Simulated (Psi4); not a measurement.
## Geometry relaxation, with input and output: SiCl$_{2}$OF (part 1 of 2)

SiCl$_{2}$OF, multiplicity 2, computed with SVWN-RPA/6-31G**, UKS (Psi4 1.11).

The atoms were displaced at random from an optimised geometry.

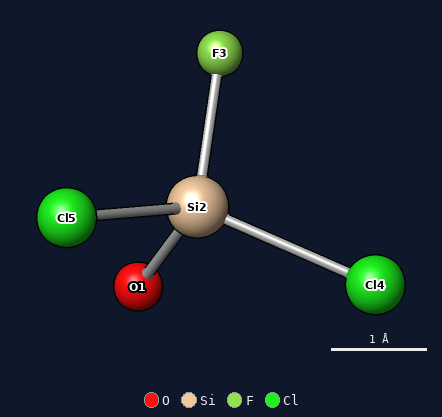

The input geometry (ball-and-stick view, seen at a tilt; atoms are numbered from 1 in the order of the input).

## Results in brief

| quantity | value |
| --- | --- |
| outcome | converged |
| total energy | −1381.064385 hartree |
| basis functions | 87 |
| ⟨S²⟩ | 0.752 |
| dipole moment | 1.23 D |
| hardware | 1 thread of Intel Xeon @ 2.90GHz (Ice Lake), 64 GiB of memory available, shared host |
| wall time | 2.2 min |
| peak memory | 0.7 GiB |

## The input (cl2fosi_ase.py)
```python
import numpy as np
from ase.calculators.psi4 import Psi4
from ase import Atoms
from ase.optimize import BFGS

mol = Atoms(['O', 'Si', 'F', 'Cl', 'Cl'], positions=[
    [1.145308, -1.084196, 0.285408],
    [-0.014172, 0.031405, 0.045029],
    [-0.994113, 0.223166, 1.392031],
    [-1.188065, -0.839092, -1.400414],
    [0.959539, 1.796023, -0.305203],
])
calc = Psi4(atoms=mol, method='svwn', basis='6-31G**', memory='1600MB', num_threads=1, charge=0, multiplicity=2, label='calc', reference='uks')
mol.calc = calc

opt = BFGS(mol)
done = opt.run(fmax=0.05, steps=40)
print('converged:', done)
for s, p in zip(mol.symbols, mol.positions):
    print(f'{s:2s} {p[0]:12.6f} {p[1]:12.6f} {p[2]:12.6f}')
```

Run as:
```bash
python cl2fosi_ase.py
```

## Log
```
gradient() will perform analytic gradient computation.

   => Loading Basis Set <=

    Name: 6-31G**
    Role: ORBITAL
    Keyword: BASIS

         ---------------------------------------------------------
                                   SCF
                              UKS Reference
                        1 Threads,   1525 MiB Core
         ---------------------------------------------------------

  ==> Geometry <==

    Molecular point group: c1
    Full point group: C1

    Geometry (in Angstrom), charge = 0, multiplicity = 2:

       Center              X                  Y                   Z               Mass
    ------------   -----------------  -----------------  -----------------  -----------------
         O            1.104604663059    -1.376932728910     0.470228831964    15.994914619570
         SI           0.079454755173    -0.139539342796     0.344377003343    27.976926534650
         F           -0.885451800998     0.126749403308     1.572214609784    18.998403162730
         CL          -0.984137750510    -0.965013786111    -1.195396452847    34.968852682000
         CL           0.896380029270     1.637605687455    -0.149384503632    34.968852682000

  Running in c1 symmetry.

  Rotational constants: A =      0.10749  B =      0.06408  C =      0.05669 [cm^-1]
  Rotational constants: A =   3222.41384  B =   1921.02944  C =   1699.52019 [MHz]
  Nuclear repulsion =  367.181023198130106

  Charge       = 0
  Multiplicity = 2
  Electrons    = 65
  Nalpha       = 33
  Nbeta        = 32

  ==> Algorithm <==

  SCF Algorithm Type is DF.
  DIIS enabled.
  MOM disabled.
  Fractional occupation disabled.
  Guess Type is SAD.
  Energy threshold   = 1.00e-08
  Density threshold  = 1.00e-08
  Integral threshold = 1.00e-12

  ==> Primary Basis <==

  Basis Set: 6-31G**
    Blend: 6-31G**
    Number of shells: 36
    Number of basis functions: 87
    Number of Cartesian functions: 87
    Spherical Harmonics?: false
    Max angular momentum: 2

  ==> DFT Potential <==

   => LibXC <=

    Version 7.1.2

   => Composite Functional: SVWN <=

    Slater exchange
    Vosko, Wilk & Nusair (VWN5_RPA)

    Deriv               =              1
    GGA                 =          FALSE
    Meta                =          FALSE

    Exchange Hybrid     =          FALSE
    MP2 Hybrid          =          FALSE

   => Exchange Functionals <=

    1.0000         XC_LDA_X

   => Correlation Functionals <=

    1.0000   XC_LDA_C_VWN_RPA

   => LibXC Density Thresholds  <==

    XC_LDA_C_VWN_RPA:  1.00E-15
    XC_LDA_X:  1.00E-15

   => Molecular Quadrature <=

    Radial Scheme          =       TREUTLER
    Pruning Scheme         =           NONE
    Nuclear Scheme         =       TREUTLER

    Blocking Scheme        =         OCTREE
    BS radius alpha        =              1
    Pruning alpha          =              1
    Radial Points          =             75
    Spherical Points       =            302
    Total Points           =         106901
    Total Blocks           =            875
    Max Points             =            255
    Max Functions          =             84
    Weights Tolerance      =       1.00E-15

   => Loading Basis Set <=

    Name: (6-31G** AUX)
    Role: JKFIT
    Keyword: DF_BASIS_SCF

  ==> Integral Setup <==

  DFHelper Memory: AOs need 0.035 GiB; user supplied 1.066 GiB.
  SCF_SUBTYPE=INCORE selected. In-core MEM_DF algorithm will be used.
  Using in-core AOs.

  ==> MemDFJK: Density-Fitted J/K Matrices <==

    J tasked:                   Yes
    K tasked:                    No
    wK tasked:                   No
    Memory [MiB]:              1091
    Algorithm:                 Core
    Schwarz Cutoff:           1E-12
    Mask sparsity (%):       2.0346
    Fitting Condition:        1E-10

   => Auxiliary Basis Set <=

  Basis Set: (6-31G** AUX)
    Blend: CC-PVDZ-JKFIT
    Number of shells: 156
    Number of basis functions: 552
    Number of Cartesian functions: 552
    Spherical Harmonics?: false
    Max angular momentum: 3

  Cached 100.0% of DFT collocation blocks in 0.052 [GiB].

  Minimum eigenvalue in the overlap matrix is 6.0304181002E-03.
  Reciprocal condition number of the overlap matrix is 1.0509324342E-03.
    Using symmetric orthogonalization.

  ==> Pre-Iterations <==

  SCF Guess: Superposition of Atomic Densities via on-the-fly atomic UHF (no occupation information).

   -------------------------
    Irrep   Nso     Nmo
   -------------------------
     A         87      87
   -------------------------
    Total      87      87
   -------------------------

  ==> Iterations <==

                           Total Energy        Delta E     RMS |[F,P]|

   @DF-UKS iter SAD: -1380.90644951876538   -1.38091e+03   0.00000e+00
   @DF-UKS iter   1: -1380.62644603065633    2.80003e-01   1.06248e-02 DIIS/ADIIS
   @DF-UKS iter   2: -1374.09399894224157    6.53245e+00   3.04694e-02 DIIS/ADIIS
   @DF-UKS iter   3: -1380.90761133498881   -6.81361e+00   7.04370e-03 DIIS/ADIIS
   @DF-UKS iter   4: -1380.98841711620435   -8.08058e-02   5.04967e-03 DIIS/ADIIS
   @DF-UKS iter   5: -1381.05625023247671   -6.78331e-02   1.38533e-03 DIIS/ADIIS
   @DF-UKS iter   6: -1381.06307294632643   -6.82271e-03   6.00848e-04 DIIS/ADIIS
   @DF-UKS iter   7: -1381.06391282974982   -8.39883e-04   2.98109e-04 DIIS/ADIIS
   @DF-UKS iter   8: -1381.06427451079617   -3.61681e-04   1.44197e-04 DIIS/ADIIS
   @DF-UKS iter   9: -1381.06438387569960   -1.09365e-04   1.77980e-05 DIIS
   @DF-UKS iter  10: -1381.06438496942292   -1.09372e-06   1.02110e-05 DIIS
   @DF-UKS iter  11: -1381.06438547488165   -5.05459e-07   1.73969e-06 DIIS
   @DF-UKS iter  12: -1381.06438548860660   -1.37250e-08   6.08815e-07 DIIS
   @DF-UKS iter  13: -1381.06438549023505   -1.62845e-09   1.88051e-07 DIIS
   @DF-UKS iter  14: -1381.06438549036898   -1.33923e-10   7.39743e-08 DIIS
   @DF-UKS iter  15: -1381.06438549039467   -2.56932e-11   1.11813e-08 DIIS
   @DF-UKS iter  16: -1381.06438549039649   -1.81899e-12   5.70755e-09 DIIS
  Energy and wave function converged.

  ==> Post-Iterations <==

   Electrons on quadrature grid:
      Nalpha   =   33.0000085700 ; deviation = 8.570e-06
      Nbeta    =   32.0000054166 ; deviation = 5.417e-06
      Ntotal   =   65.0000139866 ; deviation = 1.399e-05

   @Spin Contamination Metric:   2.130970901E-03
   @S^2 Expected:                7.500000000E-01
   @S^2 Observed:                7.521309709E-01
   @S   Expected:                5.000000000E-01
   @S   Observed:                5.000000000E-01

    Orbital Energies [Eh]
    ---------------------

    Alpha Occupied:

       1A   -100.395118     2A   -100.377032     3A    -65.279237
       4A    -24.163814     5A    -18.717413     6A     -9.217990
       7A     -9.200816     8A     -7.075847     9A     -7.071109
      10A     -7.067140    11A     -7.058935    12A     -7.051954
      13A     -7.050771    14A     -5.164496    15A     -3.607231
      16A     -3.605957    17A     -3.604533    18A     -1.136322
      19A     -0.938586    20A     -0.829972    21A     -0.812511
      22A     -0.542985    23A     -0.475616    24A     -0.464413
      25A     -0.445232    26A     -0.417297    27A     -0.396303
      28A     -0.384317    29A     -0.373337    30A     -0.360390
      31A     -0.343018    32A     -0.339794    33A     -0.326646

    Alpha Virtual:

      34A     -0.068675    35A     -0.020430    36A      0.011317
      37A      0.039749    38A      0.088140    39A      0.129024
      40A      0.205188    41A      0.224920    42A      0.290911
      43A      0.301288    44A      0.354439    45A      0.368488
      46A      0.415371    47A      0.418521    48A      0.421177
      49A      0.428045    50A      0.466958    51A      0.518519
      52A      0.585399    53A      0.649446    54A      0.705621
      55A      0.719270    56A      0.734184    57A      0.744877
      58A      0.752621    59A      0.758419    60A      0.809703
      61A      0.819839    62A      0.854860    63A      0.891833
      64A      0.916991    65A      0.933833    66A      1.098560
      67A      1.139745    68A      1.170519    69A      1.188860
      70A      1.226290    71A      1.280734    72A      1.550363
      73A      1.646280    74A      1.663530    75A      1.697781
      76A      1.709800    77A      1.738108    78A      1.842844
      79A      1.903856    80A      2.060847    81A      2.497149
      82A      2.748560    83A      2.769634    84A      3.510652
      85A      4.070709    86A      4.104084    87A      4.188000

    Beta Occupied:

       1A   -100.393421     2A   -100.376814     3A    -65.279409
       4A    -24.163797     5A    -18.698883     6A     -9.216121
       7A     -9.200578     8A     -7.073484     9A     -7.068059
      10A     -7.065741    11A     -7.058725    12A     -7.051467
      13A     -7.050592    14A     -5.164684    15A     -3.607430
      16A     -3.606174    17A     -3.604765    18A     -1.136241
      19A     -0.904331    20A     -0.822430    21A     -0.809322
      22A     -0.540277    23A     -0.470806    24A     -0.461784
      25A     -0.440771    26A     -0.409755    27A     -0.384818
      28A     -0.369666    29A     -0.363178    30A     -0.351800
      31A     -0.340316    32A     -0.309611

    Beta Virtual:

      33A     -0.296222    34A     -0.065726    35A     -0.014039
      36A      0.014363    37A      0.045031    38A      0.089340
      39A      0.130432    40A      0.206323    41A      0.228034
      42A      0.292768    43A      0.303654    44A      0.356697
      45A      0.375695    46A      0.418174    47A      0.420370
      48A      0.426726    49A      0.430090    50A      0.469504
      51A      0.521414    52A      0.587704    53A      0.653804
      54A      0.712205    55A      0.730175    56A      0.740949
      57A      0.747796    58A      0.754905    59A      0.764217
      60A      0.816002    61A      0.826915    62A      0.863087
      63A      0.913063    64A      0.933408    65A      0.951078
      66A      1.103851    67A      1.146544    68A      1.171829
      69A      1.192098    70A      1.229280    71A      1.289083
      72A      1.552288    73A      1.679596    74A      1.690739
      75A      1.704696    76A      1.720917    77A      1.745546
      78A      1.866719    79A      1.911847    80A      2.067769
      81A      2.516042    82A      2.749959    83A      2.770226
      84A      3.541109    85A      4.075684    86A      4.104865
      87A      4.189726

    Final Occupation by Irrep:
              A
    DOCC [    32 ]
    SOCC [     1 ]
    NA   [    33 ]
    NB   [    32 ]

  @DF-UKS Final Energy: -1381.06438549039649

   => Energetics <=

    Nuclear Repulsion Energy =            367.1810231981301058
    One-Electron Energy =               -2645.2362350249668452
    Two-Electron Energy =                 989.4598295781529487
    DFT Exchange-Correlation Energy =     -92.4690032417124854
    Empirical Dispersion Energy =           0.0000000000000000
    VV10 Nonlocal Energy =                  0.0000000000000000
    Total Energy =                      -1381.0643854903964893

  UHF NO Occupations:
  HONO-2 :   31  A 1.9996731
  HONO-1 :   32  A 1.9996345
  HONO-0 :   33  A 1.0000000
  LUNO+0 :   34  A 0.0003655
  LUNO+1 :   35  A 0.0003269
  LUNO+2 :   36  A 0.0002248
  LUNO+3 :   37  A 0.0001204

Computation Completed

Properties will be evaluated at   0.000000,   0.000000,   0.000000 [a0]

Properties computed using the SCF density matrix

 Multipole Moments:

 ------------------------------------------------------------------------------------
     Multipole            Electronic (a.u.)      Nuclear  (a.u.)        Total (a.u.)
 ------------------------------------------------------------------------------------

 L = 1.  Multiply by 2.5417464519 to convert [e a0] to [Debye]
 Dipole X            :         -1.2042389            0.9226709           -0.2815680
 Dipole Y            :          1.0739149           -0.7449408            0.3289741
 Dipole Z            :          0.0262182           -0.2423311           -0.2161128
 Magnitude           :                                                    0.4839517

 ------------------------------------------------------------------------------------

	total time  =          4 seconds =       0.07 minutes

         ------------------------------------------------------------
                                   SCF GRAD
         ------------------------------------------------------------

  ==> Geometry <==

    Molecular point group: c1
    Full point group: C1

    Geometry (in Angstrom), charge = 0, multiplicity = 2:

       Center              X                  Y                   Z               Mass
    ------------   -----------------  -----------------  -----------------  -----------------
         O            1.104604663059    -1.376932728910     0.470228831964    15.994914619570
         SI           0.079454755173    -0.139539342796     0.344377003343    27.976926534650
         F           -0.885451800998     0.126749403308     1.572214609784    18.998403162730
         CL          -0.984137750510    -0.965013786111    -1.195396452847    34.968852682000
         CL           0.896380029270     1.637605687455    -0.149384503632    34.968852682000

  Nuclear repulsion =  367.181023198130106

  ==> Basis Set <==

  Basis Set: 6-31G**
    Blend: 6-31G**
    Number of shells: 36
    Number of basis functions: 87
    Number of Cartesian functions: 87
    Spherical Harmonics?: false
    Max angular momentum: 2

  ==> DFJKGrad: Density-Fitted SCF Gradients <==

    Gradient:                    1
    J tasked:                  Yes
    K tasked:                   No
    wK tasked:                  No
    Integrals threads:           1
    Memory [MiB]:             1144
    Schwarz Cutoff:          1E-12
    Fitting Condition:       1E-10

   => Auxiliary Basis Set <=

  Basis Set: (6-31G** AUX)
    Blend: CC-PVDZ-JKFIT
    Number of shells: 156
    Number of basis functions: 552
    Number of Cartesian functions: 552
    Spherical Harmonics?: false
    Max angular momentum: 3

  ==> DFT Potential <==

   => LibXC <=

    Version 7.1.2

   => Composite Functional: SVWN <=

    Slater exchange
    Vosko, Wilk & Nusair (VWN5_RPA)

    Deriv               =              1
    GGA                 =          FALSE
    Meta                =          FALSE

    Exchange Hybrid     =          FALSE
    MP2 Hybrid          =          FALSE

   => Exchange Functionals <=

    1.0000         XC_LDA_X

   => Correlation Functionals <=

    1.0000   XC_LDA_C_VWN_RPA

   => LibXC Density Thresholds  <==

    XC_LDA_C_VWN_RPA:  1.00E-15
    XC_LDA_X:  1.00E-15

   => Molecular Quadrature <=

    Radial Scheme          =       TREUTLER
    Pruning Scheme         =           NONE
    Nuclear Scheme         =       TREUTLER

    Blocking Scheme        =         OCTREE
    BS radius alpha        =              1
    Pruning alpha          =              1
    Radial Points          =             75
    Spherical Points       =            302
    Total Points           =         106901
    Total Blocks           =            875
    Max Points             =            255
    Max Functions          =             84
    Weights Tolerance      =       1.00E-15

  -Total Gradient:
     Atom            X                  Y                   Z
    ------   -----------------  -----------------  -----------------
       1       -0.000011880755     0.000140457552     0.000135897131
       2        0.000175943299     0.000207379514     0.000159664267
       3       -0.000044462368    -0.000109029109    -0.000032186844
       4        0.000062427914    -0.000124315574    -0.000350205621
       5       -0.000191229003    -0.000060694977     0.000179478897

	total time  =          1 seconds =       0.02 minutes
```
